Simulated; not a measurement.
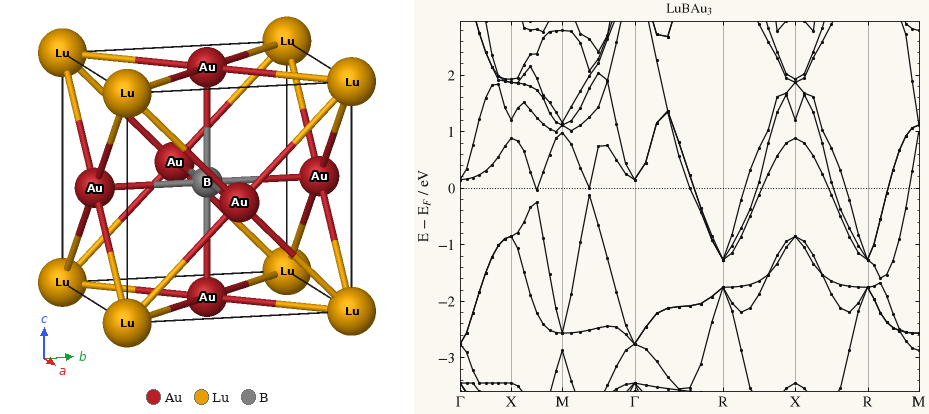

Band structure of LuBAu₃, space group Pm-3m (No. 221), 5 atoms in the cell, beside the structure. Level of theory: DFT with PBE, PAW plane waves, no spin polarisation, 8×8×8 k mesh, 420 eV cutoff, Fermi-Dirac smearing of 0.1 eV. Energies are counted from the Fermi level. The path runs straight from each named point to the next.

A metal: 3 bands cross the Fermi level along this path. At X the nearest levels lie 0.86 eV below and 0.88 eV above the Fermi level.

The structure was built from a prototype or by substitution, so it need not be a known phase. The cell is at 9 GPa in this functional. Spin-orbit coupling is left out, which matters for Au and Lu.

The run behind this (5 atoms in its input) took 36 s of wall time on one thread (processor not recorded). The program was a development build.
